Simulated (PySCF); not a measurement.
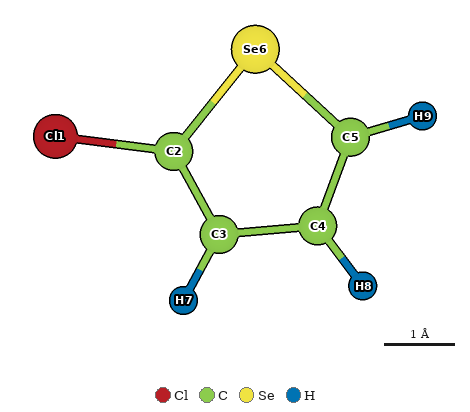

*The structure (ball-and-stick view, seen on its broad side; atoms are numbered from 1 in the order of the input).*

**Run report: C4H3ClSe, NMR shielding calculation**

The run: NMR shielding calculation of C4H3ClSe, SMILES Clc1ccc[se]1. Method and program: GIAO PBE0/Sadlej pVTZ NMR shielding, non-relativistic, gas phase (PySCF 2.14.0).

The geometry comes from this level: GFN2-xTB. It belongs to a series of runs on one base structure; here: PBE0/Sadlej pVTZ; guess sap; conv 1e-08. Figures and captions count atoms from 1; the log counts them from 0 in places.

Log
```
final grid: 85768 points
cycle   1  E = -2946.4314471207  dE =  6.076e+01  |g| = 9.690e+00  |ddm| = 4.484e+02
cycle   2  E = -2676.7349806896  dE =  2.697e+02  |g| = 3.375e+01  |ddm| = 4.021e+02
cycle   3  E = -2958.0986345187  dE = -2.814e+02  |g| = 1.133e+01  |ddm| = 3.546e+02
cycle   4  E = -3000.1617329862  dE = -4.206e+01  |g| = 4.773e+00  |ddm| = 1.730e+02
cycle   5  E = -3008.0607819935  dE = -7.899e+00  |g| = 4.776e+00  |ddm| = 6.760e+01
cycle   6  E = -3013.6628563802  dE = -5.602e+00  |g| = 2.432e+00  |ddm| = 5.180e+01
cycle   7  E = -3014.2041779115  dE = -5.413e-01  |g| = 1.870e+00  |ddm| = 1.376e+01
cycle   8  E = -3015.0261602708  dE = -8.220e-01  |g| = 1.048e+00  |ddm| = 6.452e+00
cycle   9  E = -3015.2321498327  dE = -2.060e-01  |g| = 5.728e-01  |ddm| = 3.927e+00
cycle  10  E = -3015.3224092683  dE = -9.026e-02  |g| = 2.034e-01  |ddm| = 3.391e+00
cycle  11  E = -3015.3317648049  dE = -9.356e-03  |g| = 8.285e-02  |ddm| = 8.253e-01
cycle  12  E = -3015.3333340862  dE = -1.569e-03  |g| = 4.187e-02  |ddm| = 4.431e-01
cycle  13  E = -3015.3337178557  dE = -3.838e-04  |g| = 7.917e-03  |ddm| = 2.013e-01
cycle  14  E = -3015.3337308516  dE = -1.300e-05  |g| = 3.353e-03  |ddm| = 5.777e-02
cycle  15  E = -3015.3337336713  dE = -2.820e-06  |g| = 7.449e-04  |ddm| = 1.401e-02
cycle  16  E = -3015.3337338025  dE = -1.311e-07  |g| = 1.393e-04  |ddm| = 3.968e-03
cycle  17  E = -3015.3337338058  dE = -3.299e-09  |g| = 6.759e-05  |ddm| = 1.307e-03
converged SCF energy = -3015.3337338058

GIAO shielding tensors (ppm)
atom      isotropic    diamagn.    paramagn.     s11        s22        s33       span
  0 Cl     741.836    1150.249    -408.414    498.259    743.669    983.579    485.320
  1 C       38.043     257.591    -219.548    -47.126     66.371     94.884    142.010
  2 C       67.925     234.683    -166.757     -8.595     63.787    148.584    157.178
  3 C       68.642     192.888    -124.247     -9.503     57.509    157.919    167.422
  4 C       58.373     223.313    -164.940    -28.280     60.181    143.217    171.497
  5 Se    1159.634    3003.408   -1843.774    752.369   1332.302   1394.230    641.861
  6 H       24.399      30.593      -6.194     21.460     23.122     28.615      7.156
  7 H       24.348      33.947      -9.598     21.343     23.953     27.749      6.405
  8 H       24.102      38.369     -14.267     21.528     22.906     27.873      6.345
```

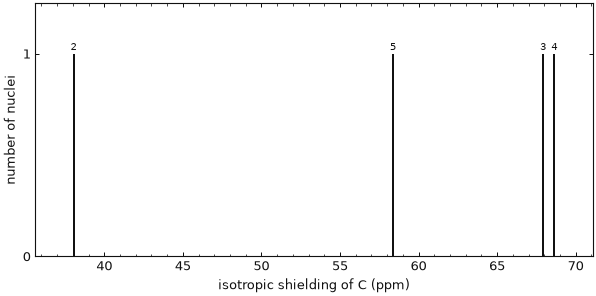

*Isotropic shieldings of the carbon nuclei in this fixed geometry, labelled by atom number; shielding grows to the right, so chemical shift grows to the left.*

The least shielded is C2 (38.0 ppm), the most shielded C4 (68.6 ppm).

The run was set up as follows.

Input
```
{"job": {"kind": "nmr", "xc": "PBE0", "basis": "Sadlej pVTZ", "pop": true, "scf": {"guess": "sap", "conv": 1e-08}}, "charge": 0, "multiplicity": 1}
Cl     2.961803     0.412346     0.299260
C      1.263298     0.335253     0.129281
C      0.522146    -0.798123     0.029796
C     -0.868545    -0.560947    -0.101368
C     -1.232007     0.744885    -0.107402
Se     0.222339     1.889989     0.062194
H      0.953277    -1.783531     0.049804
H     -1.578146    -1.365887    -0.189926
H     -2.230604     1.132008    -0.196819
```

The first line tells a small driver script what to run in PySCF; the rest is the geometry in Å.

Run as:
```bash
OMP_NUM_THREADS=1 python <driver script> task.json out
```

Key numbers

```json
{"quantity": "outcome", "value": "converged"}
{"quantity": "total energy", "value": "−3015.333734 hartree"}
{"quantity": "HOMO", "value": "−6.73 eV"}
{"quantity": "LUMO", "value": "−0.97 eV"}
{"quantity": "dipole moment", "value": "1.50 D"}
{"quantity": "isotropic shielding, Cl", "value": "741.8 ppm"}
{"quantity": "isotropic shielding, C", "value": "38.0 to 68.6 ppm"}
{"quantity": "isotropic shielding, Se", "value": "1159.6 ppm"}
{"quantity": "isotropic shielding, H", "value": "24.1 to 24.4 ppm"}
{"quantity": "hardware", "value": "1 CPU thread, shared host"}
{"quantity": "wall time", "value": "55 s"}
{"quantity": "peak memory", "value": "0.89 GiB"}
```

Notes

Settings chosen away from the usual ones: PBE0/Sadlej pVTZ; guess sap; conv 1e-08. Spin–orbit coupling is left out, which matters for the heavy atoms.

Hardware used: one thread of Arm Neoverse V2. The machine was shared with other jobs.
